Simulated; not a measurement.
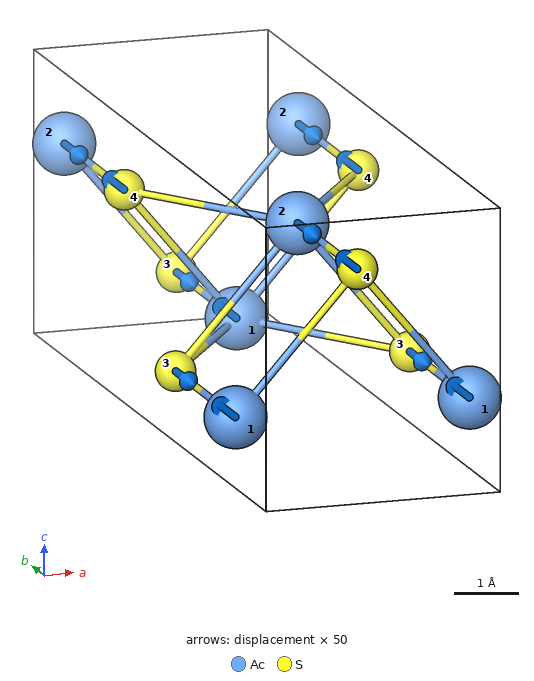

This is a relaxation of a crystal of AcS (built on the CrB type) (coarse preliminary run). The starting structure is drawn; blue arrows show the displacements (the part carried along by the change of the cell is left out), magnified 50 times.

The picture is a ball-and-stick view of the conventional cell (2 times the calculation's cell), seen slightly off an axis. Lengths and directions refer to the drawn axes.

Case: volume 25.683 Å^3/atom.

Computed with an electronic-structure code, DFT PBEsol, scalar-relativistic, plane waves, PAW. Settings: plane-wave cutoff 600 eV; k-point mesh 6 × 6 × 4; occupations gaussian; smearing width 0.05 eV; no spin polarisation; cell relaxed at fixed volume; force threshold 0.01 eV/Å; at most 40 steps.

### Describe the change and its energy.

The largest moves relative to the cell, 0.020 Å, are those of Ac1 and Ac2. Ac1 goes along +b. By element the largest moves are Ac 0.020 Å, S 0.018 Å. The drawn cell changes at constant volume: a 3.861 → 3.885 Å (+0.6 %), b 11.583 → 11.694 Å (+1.0 %), c 4.594 → 4.523 Å (−1.6 %). Among the contacts that change: Ac1–S3 3.399 → 3.460 Å, Ac1–S4 3.010 → 2.991 Å, Ac1–S3 (another image) 2.994 → 2.984 Å. The space group stays Cmcm (No. 63). The energy falls by 1.5 meV per atom in 4 accepted moves (5 points after the start). The largest force component goes from 0.053 to 0.0019 eV/Å. Pressure: 1.34 GPa at the start and 2.01 GPa at the end. At 1 point the geometry stayed and the basis and grid were re-selected for the new cell (energy shift of less than 0.05 meV per atom at most each time).

Timing: the PBEsol fixed-volume relaxation behind this (4 atoms in its input) took 37 s of wall time on 4 threads (processor not recorded). The program was a development build.
